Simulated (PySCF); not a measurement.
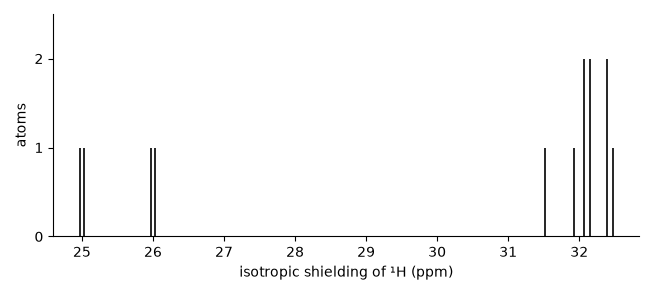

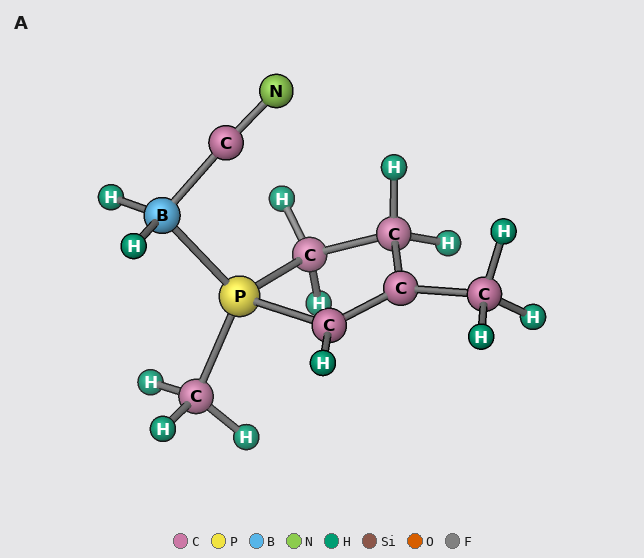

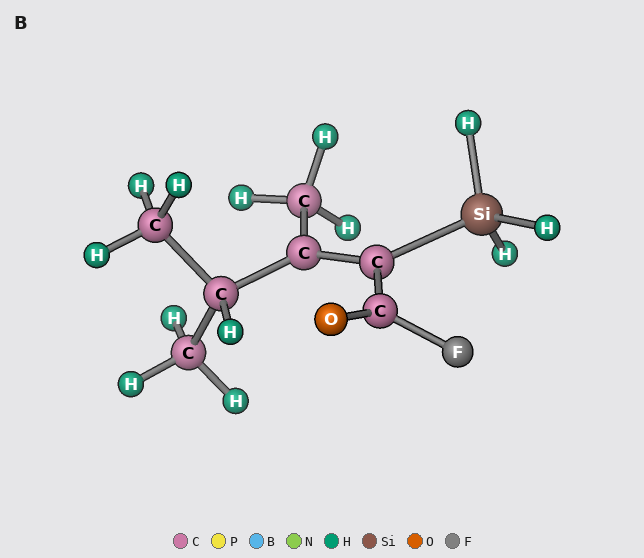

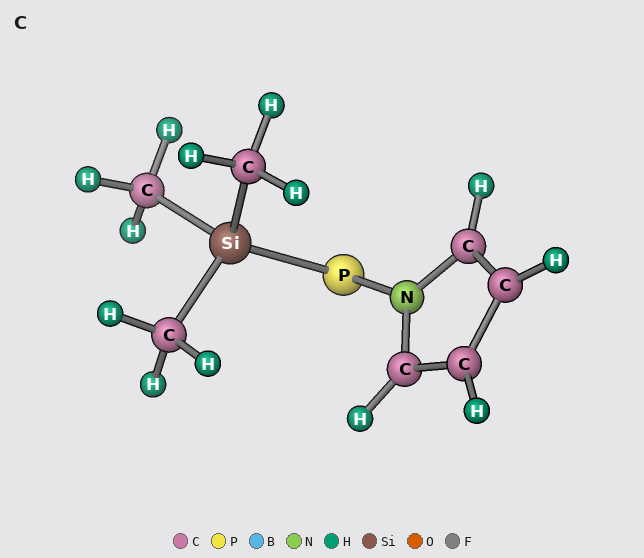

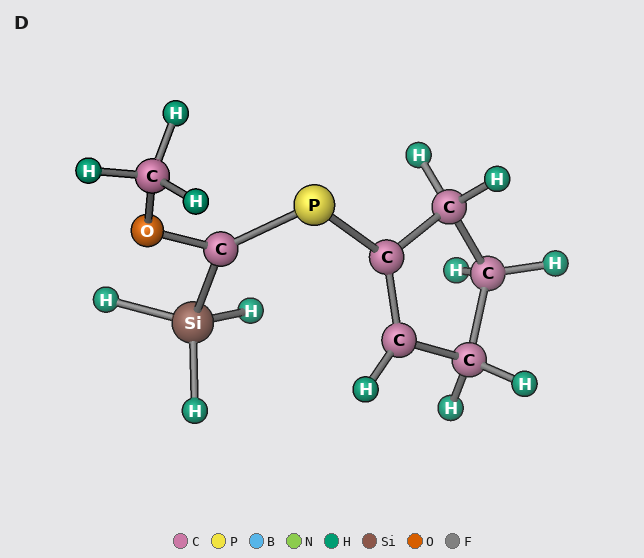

The sticks are computed shieldings of one of the molecules, for one fixed geometry (GFN2-xTB) with near-equal lines merged to their mean. Low shielding means a high chemical shift. Method: GIAO PBE0/pcSseg-1 NMR shielding, non-relativistic, gas phase (PySCF 2.14.0).

Which molecule gives this pattern?

C, `C[Si](C)(C)[P-]n1cccc1`. Its 13 H atoms give lines at 24.97, 25.03, 25.98, 26.02, 31.52, 31.92, 32.07 (2 atoms), 32.16 (2 atoms), 32.39 (2 atoms), 32.47 ppm.

The geometry is semi-empirical. Around B, P, Si such bond lengths and angles can be off by a tenth of an ångström or more and by several degrees, and values that hang on the shape move with them.

Time and hardware: 4 timed runs behind this (PBE0/pcSseg-1 NMR shielding; inputs of 23 atoms) took 2.5 to 3.5 min of wall time each, on one thread (processor not recorded).
